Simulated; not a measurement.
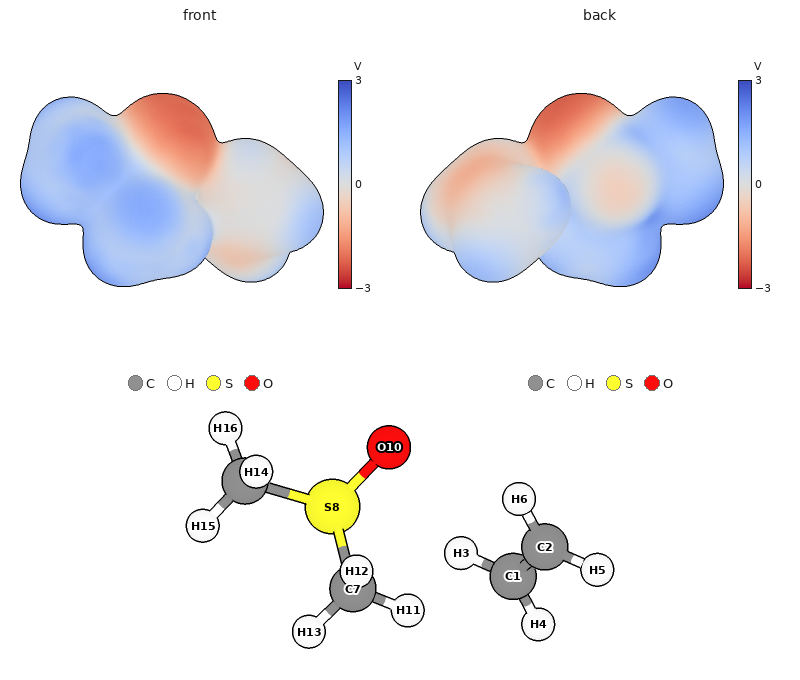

Figure 1: C₂H₄···C₂H₆OS (SMILES C=C.CS(C)=O). The molecular electrostatic potential painted on the density surface at 0.004 e/bohr³, seen from the front and from behind; red is negative and blue positive. The bare structure is drawn below in the same view.

Geometry: PBE0-D4/def2-TZVP.

Computed with an electronic-structure code, RKS PBE0-D4/def2-TZVPPD.

Input file:

```
crystal:
  periodic: [false, false, false]
  atoms:
    - {symbol: C, position_ang: [-0.642899, -0.065941, -2.827392]}
    - {symbol: C, position_ang: [0.429015, 0.699487, -2.689838]}
    - {symbol: H, position_ang: [-1.463517, -0.018484, -2.118352]}
    - {symbol: H, position_ang: [-0.750970, -0.760875, -3.653789]}
    - {symbol: H, position_ang: [1.245470, 0.660008, -3.403929]}
    - {symbol: H, position_ang: [0.522382, 1.388730, -1.856827]}
    - {symbol: C, position_ang: [0.746112, -0.948342, 0.751732]}
    - {symbol: S, position_ang: [-0.614311, 0.201176, 0.985525]}
    - {symbol: C, position_ang: [-0.588034, 0.192641, 2.782961]}
    - {symbol: O, position_ang: [-0.126073, 1.537654, 0.564273]}
    - {symbol: H, position_ang: [0.906771, -1.022772, -0.323753]}
    - {symbol: H, position_ang: [1.637356, -0.549910, 1.239814]}
    - {symbol: H, position_ang: [0.477511, -1.925540, 1.156973]}
    - {symbol: H, position_ang: [0.399524, 0.505129, 3.126680]}
    - {symbol: H, position_ang: [-0.838541, -0.802842, 3.153581]}
    - {symbol: H, position_ang: [-1.339795, 0.909782, 3.112142]}
basis:
  gaussian: {orbitals: "def2-TZVPPD.json"}
hamiltonian: {xc: pbe0, dispersion: d4}
output: {orbitals: {seedname: orbitals}}
```

Launched as:

```sh
dft run in.yaml --threads 2 --pin off --events-out ev --progress --plain --max-ram 20480MiB --backend cuda --devices 0, --max-vram 18GiB
```

### Where is the surface potential most negative and most positive?

The most negative region (about −2.1 V) lies over O10, the most positive (about +1.9 V) over H13 and H15. O10 is a likely acceptor of a hydrogen bond.

Time and hardware: the PBE0-D4/def2-TZVPPD run behind this (16 atoms in its input) took 2.2 s of wall time on one NVIDIA H100 GPU, with 2 threads of AMD EPYC 7R13. The host and GPU were shared with other jobs. The program was a development build.
